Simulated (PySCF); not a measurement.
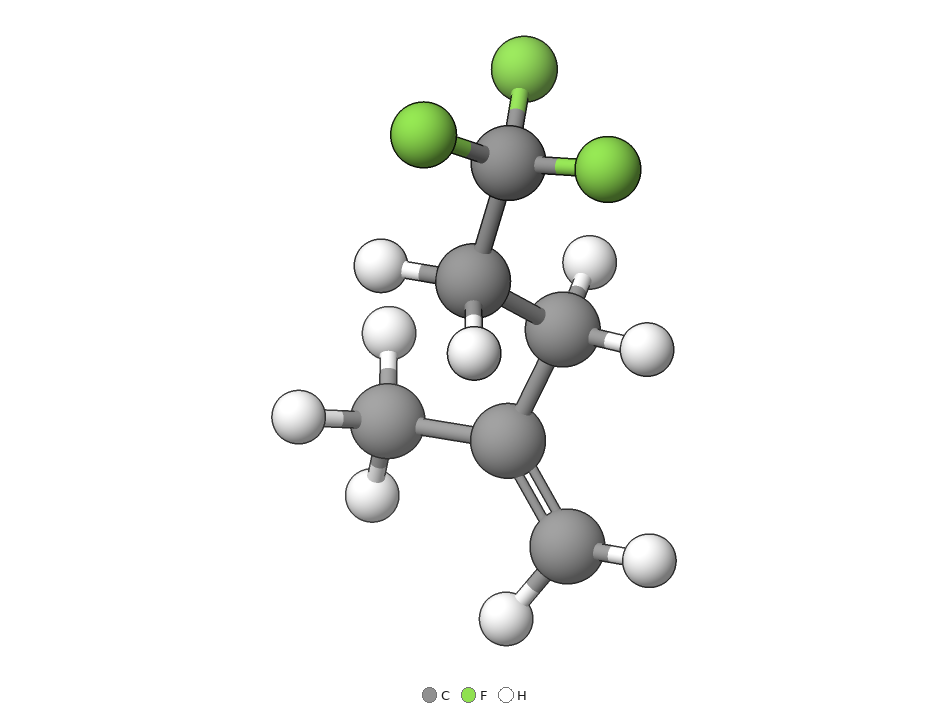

Double and triple bonds are drawn as two and three sticks.

Geometry: a frame of a GFN2-xTB molecular-dynamics simulation, not a minimum.

> What is the molecular formula?

C6H9F3, 18 atoms: 6 carbon, 9 hydrogen and 3 fluorine.

> Give a SMILES string for it.

C=C(C)CCC(F)(F)F

> Name some functional groups or characteristic bonds that it holds.

Among them: alkene, C–F bond.

Run time: the PBE0/pcSseg-1 NMR shielding run behind this (18 atoms in its input) took 72 s of wall time on one thread (processor not recorded).
